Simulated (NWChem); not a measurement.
## Run report: SiH2S, single-point calculation

SiH2S, computed with M06-2X/6-31+G*, RKS, dispersion D3(0) (NWChem 7.3.0).

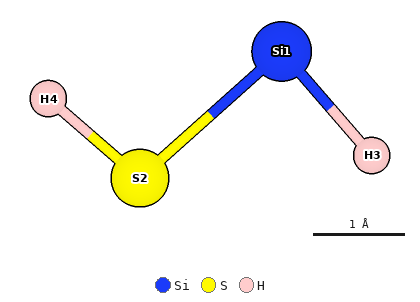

Figure 1. The input geometry (ball-and-stick view, seen on its broad side; atoms are numbered from 1 in the order of the input).

### Input file
```
start run
title "H2SSi M06-2X"
memory 2200 mb
charge 0

geometry units angstrom noautosym nocenter noautoz
 Si    6.807220   -2.441980    1.018460
 S     4.749530   -2.929890    1.067750
 H     7.128050   -3.825030    1.575090
 H     4.281860   -1.764660    0.583240
end

basis spherical bse
 * library 6-31+G*
end

dft
 xc m06-2x
 disp vdw 3
 grid fine
 convergence energy 1e-08
 iterations 100
 mulliken
 noprint "final vectors analysis"
end

task dft
```

Command:
```bash
nwchem run.nw > run.out
```

### What the program printed
```
Northwest Computational Chemistry Package (NWChem) 7.3.0
             --------------------------------------------------------

           Job information
           ---------------

    nwchem branch   = 7.3.0
    use scalapack   = T
    input           = run.nw
    prefix          = run.
    data base       = ./run.db
    status          = startup
    nproc           =        1

           Memory information
           ------------------

    heap     =     72089596 doubles =      550.0 Mbytes
    stack    =     72089601 doubles =      550.0 Mbytes
    global   =    144179200 doubles =     1100.0 Mbytes (distinct from heap & stack)
    total    =    288358397 doubles =     2200.0 Mbytes
    verify   = yes
    hardfail = no

           Directory information
           ---------------------

  0 permanent = .
  0 scratch   = .

                                NWChem Input Module
                                -------------------

                                   H2SSi M06-2X
                                   ------------

 Scaling coordinates for geometry "geometry" by  1.889725989
 (inverse scale =  0.529177249)

                             Geometry "geometry" -> ""
                             -------------------------

 Output coordinates in angstroms (scale by  1.889725989 to convert to a.u.)

  No.       Tag          Charge          X              Y              Z
 ---- ---------------- ---------- -------------- -------------- --------------
    1 Si                  14.0000     6.80722000    -2.44198000     1.01846000
    2 S                   16.0000     4.74953000    -2.92989000     1.06775000
    3 H                    1.0000     7.12805000    -3.82503000     1.57509000
    4 H                    1.0000     4.28186000    -1.76466000     0.58324000

      Atomic Mass
      -----------

      Si                27.976930
      S                 31.972070
      H                  1.007825

 Effective nuclear repulsion energy (a.u.)      73.3931641592

            Nuclear Dipole moment (a.u.)
            ----------------------------
        X                 Y               Z
 ---------------- ---------------- ----------------
   345.2594954627  -163.7554338623    63.3072757064

            XYZ format geometry
            -------------------
     4
 geometry
 Si                    6.80722000    -2.44198000     1.01846000
 S                     4.74953000    -2.92989000     1.06775000
 H                     7.12805000    -3.82503000     1.57509000
 H                     4.28186000    -1.76466000     0.58324000

 ==============================================================================
                                internuclear distances
 ------------------------------------------------------------------------------
       center one      |      center two      | atomic units |  angstroms
 ------------------------------------------------------------------------------
    2 S                |   1 Si               |     3.99737  |     2.11532
    3 H                |   1 Si               |     2.88181  |     1.52499
    4 H                |   2 S                |     2.54323  |     1.34582
 ------------------------------------------------------------------------------
                         number of included internuclear distances:          3
 ==============================================================================

 ==============================================================================
                                 internuclear angles
 ------------------------------------------------------------------------------
        center 1       |       center 2       |       center 3       |  degrees
 ------------------------------------------------------------------------------
    2 S                |   1 Si               |   3 H                |    89.25
    1 Si               |   2 S                |   4 H                |    97.47
 ------------------------------------------------------------------------------
                            number of included internuclear angles:          2
 ==============================================================================

 Summary of "ao basis" -> "" (spherical)
 ------------------------------------------------------------------------------
       Tag                 Description            Shells   Functions and Types
 ---------------- ------------------------------  ------  ---------------------
 *                          6-31+G*                   on all atoms

                                 NWChem DFT Module
                                 -----------------

                                   H2SSi M06-2X

                      Basis "ao basis" -> "ao basis" (spherical)
                      -----
  [basis functions not shown]

 Summary of "ao basis" -> "ao basis" (spherical)
 ------------------------------------------------------------------------------
       Tag                 Description            Shells   Functions and Types
 ---------------- ------------------------------  ------  ---------------------
 Si                         6-31+G*                 10       22   5s4p1d
 S                          6-31+G*                 10       22   5s4p1d
 H                          6-31+G*                  2        2   2s

 Summary of "ao basis" -> "ao basis" (spherical)
 ------------------------------------------------------------------------------
       Tag                 Description            Shells   Functions and Types
 ---------------- ------------------------------  ------  ---------------------
 Si                         6-31+G*                 10       22   5s4p1d
 S                          6-31+G*                 10       22   5s4p1d
 H                          6-31+G*                  2        2   2s

  Caching 1-el integrals
  itol2e modified to match energy
  convergence criterion.
  tol_rho modified to match energy
  convergence criterion.

            General Information
            -------------------
          SCF calculation type: DFT
          Wavefunction type:  closed shell.
          No. of atoms     :     4
          No. of electrons :    32
           Alpha electrons :    16
            Beta electrons :    16
          Charge           :     0
          Spin multiplicity:     1
          Use of symmetry is: off; symmetry adaption is: off
          Maximum number of iterations: 100
          AO basis - number of functions:    48
                     number of shells:    24
          Convergence on energy requested:  1.00D-08
          Convergence on density requested:  1.00D-05
          Convergence on gradient requested:  5.00D-04

              XC Information
              --------------
                       M06-2X Method XC Functional
                     Hartree-Fock (Exact) Exchange  0.540
                        M06-2X Exchange Functional  1.000
                      M06-2X Correlation Potential  1.000

             Grid Information
             ----------------
          Grid used for XC integration:  fine
          Radial quadrature: Mura-Knowles
          Angular quadrature: Lebedev.
          Tag              B.-S. Rad. Rad. Pts. Rad. Cut. Ang. Pts.
          ---              ---------- --------- --------- ---------
          Si                  1.10      123          12.0       770
          S                   1.00      123          13.0       770
          H                   0.35       60          11.0       590
          Grid pruning is: on
          Number of quadrature shells:   366
          Spatial weights used:  Erf1

          Convergence Information
          -----------------------
          Convergence aids based upon iterative change in
          total energy or number of iterations.
          Levelshifting, if invoked, occurs when the
          HOMO/LUMO gap drops below (HL_TOL):  1.00D-02
          DIIS, if invoked, will attempt to extrapolate
          using up to (NFOCK): 10 stored Fock matrices.

                    Damping( 0%)  Levelshifting(0.5)       DIIS
                  --------------- ------------------- ---------------
          dE  on:    start            ASAP                start
          dE off:    2 iters        100 iters           100 iters

      Screening Tolerance Information
      -------------------------------
          Density screening/tol_rho:  1.00D-11
          AO Gaussian exp screening on grid/accAOfunc:  18
          CD Gaussian exp screening on grid/accCDfunc:  20
          XC Gaussian exp screening on grid/accXCfunc:  20
          Schwarz screening/accCoul:  1.00D-09

      Dispersion Parameters
      ---------------------

             DFT-D3 Model
          s6 scale factor  :        1.000000000000
          s8 scale factor  :        0.000000000000
          sr6 scale factor :        1.619000000000
          sr8 scale factor :        1.000000000000
              vdW contrib  :       -0.000006355062

      Superposition of Atomic Density Guess
      -------------------------------------

 Sum of atomic energies:        -687.27049373

      Non-variational initial energy
      ------------------------------

 Total energy =    -687.604038
 1-e energy   =   -1096.947893
 2-e energy   =     335.950691
 HOMO         =      -0.233867
 LUMO         =      -0.061433

   Time after variat. SCF:      0.2

     ---------------------------------------------
      Total Density - Mulliken Population Analysis
     ---------------------------------------------

    Atom       Charge   Shell Charges
 -----------   ------   -------------------------------------------------------
    1 Si  14    13.61   2.00  2.00  5.97  1.19  1.19  0.69  0.38  0.02  0.09  0.08
    2 S   16    16.47   2.00  2.00  5.98  1.33  3.13  0.54  1.49 -0.04  0.01  0.03
    3 H    1     1.17   0.49  0.68
    4 H    1     0.75   0.40  0.35
   Time prior to 1st pass:      0.2

 Grid_pts file          = ./run.gridpts.0
 Record size in doubles =  12289        No. of grid_pts per rec  =   3070
 Max. records in memory =    102        Max. recs in file   = *********

           Memory utilization after 1st SCF pass:
           Heap Space remaining (MW):       37.28            37278444
          Stack Space remaining (MW):       72.09            72089188

   convergence    iter        energy       DeltaE   RMS-Dens  Diis-err    time
 ---------------- ----- ----------------- --------- --------- ---------  ------
 d= 0,ls=0.0,diis     1   -688.7516285309 -7.62D+02  1.29D-02  1.24D-01     0.6
 d= 0,ls=0.0,diis     2   -688.7673299028 -1.57D-02  5.76D-03  3.87D-02     1.1
 d= 0,ls=0.0,diis     3   -688.7731340435 -5.80D-03  1.84D-03  3.68D-03     1.5
 d= 0,ls=0.0,diis     4   -688.7738299018 -6.96D-04  4.66D-04  1.92D-04     2.0
 d= 0,ls=0.0,diis     5   -688.7738719221 -4.20D-05  1.87D-04  7.11D-06     2.4
  Resetting Diis
 d= 0,ls=0.0,diis     6   -688.7738741553 -2.23D-06  1.54D-05  2.54D-07     2.9
 d= 0,ls=0.0,diis     7   -688.7738742147 -5.94D-08  7.36D-06  1.79D-08     3.3
 d= 0,ls=0.0,diis     8   -688.7738742208 -6.10D-09  2.25D-06  5.57D-09     3.8

         Total DFT energy =     -688.773874220765
      One electron energy =    -1098.309998288319
           Coulomb energy =      383.414379017534
    Exchange-Corr. energy =      -47.271412754107
 Nuclear repulsion energy =       73.393164159190

    Dispersion correction =       -0.000006355062

 Numeric. integr. density =       31.999999927663

     Total iterative time =      3.7s

     ---------------------------------------------
      Total Density - Mulliken Population Analysis
     ---------------------------------------------

    Atom       Charge   Shell Charges
 -----------   ------   -------------------------------------------------------
    1 Si  14    13.76   2.00  2.00  5.96  1.23  1.47  0.62  0.30  0.02  0.06  0.10
    2 S   16    16.25   2.00  2.00  5.97  1.35  3.06  0.54  1.28 -0.02  0.02  0.05
    3 H    1     1.11   0.50  0.62
    4 H    1     0.88   0.50  0.38

     -------------------------------------------
      Total Density - Lowdin Population Analysis
     -------------------------------------------

    Atom       Charge   Shell Charges
 -----------   ------   -------------------------------------------------------
    1 Si  14    13.85   2.00  1.99  5.88  0.95  1.38  0.50  0.71  0.15  0.16  0.13
    2 S   16    16.28   2.00  1.99  5.90  1.07  2.78  0.52  1.57  0.13  0.27  0.06
    3 H    1     1.01   0.49  0.52
    4 H    1     0.85   0.48  0.38

 center of mass
 --------------
 x =  10.78967862 y =  -5.11209924 z =   1.97640200

 moments of inertia (a.u.)
 ------------------
          22.291175325377         -42.944613200062           0.325299698500
         -42.944613200062         242.089384758550           4.981034573349
           0.325299698500           4.981034573349         260.564577299824

     Multipole analysis of the density
     ---------------------------------

     L   x y z        total         alpha         beta         nuclear
     -   - - -        -----         -----         ----         -------
     0   0 0 0     -0.000000    -16.000000    -16.000000     32.000000

     1   1 0 0      0.072217   -172.593639   -172.593639    345.259495
     1   0 1 0      0.316192     82.035813     82.035813   -163.755434
     1   0 0 1     -0.117754    -31.712515    -31.712515     63.307276

     2   2 0 0    -19.613991  -1936.052304  -1936.052304   3852.490617
     2   1 1 0      0.957629    875.735912    875.735912  -1750.514195
     2   1 0 1     -0.388635   -342.884328   -342.884328    685.380020
     2   0 2 0    -24.760870   -438.370366   -438.370366    851.979861
     2   0 1 1      1.621352    164.949385    164.949385   -328.277418
     2   0 0 2    -20.703611    -73.888484    -73.888484    127.073357

 Task  times  cpu:        3.8s     wall:        3.8s
 Total times  cpu:        3.8s     wall:        3.8s
```

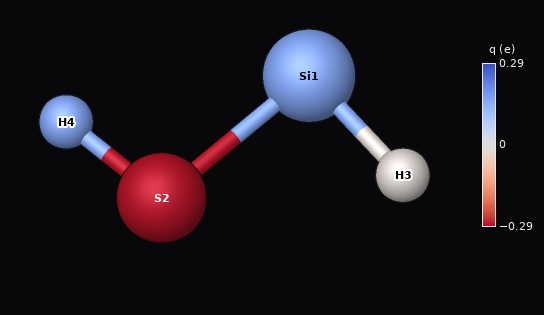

Figure 2. Löwdin charges, as the colour of each atom (ball-and-stick view, seen at a tilt; atoms are numbered from 1 in the order of the input). By element: Si +0.15, S −0.28 and H −0.01 to +0.15 e.

### Results in brief

- outcome: converged
- total energy: −688.773874 hartree
- dispersion energy: −0.000006 hartree
- basis functions: 48
- dipole moment: 0.88 D
- hardware: 1 thread of Intel Xeon (Granite Rapids), 16 GiB of memory available, shared host
- wall time: 4.5 s
- peak memory: 0.12 GiB
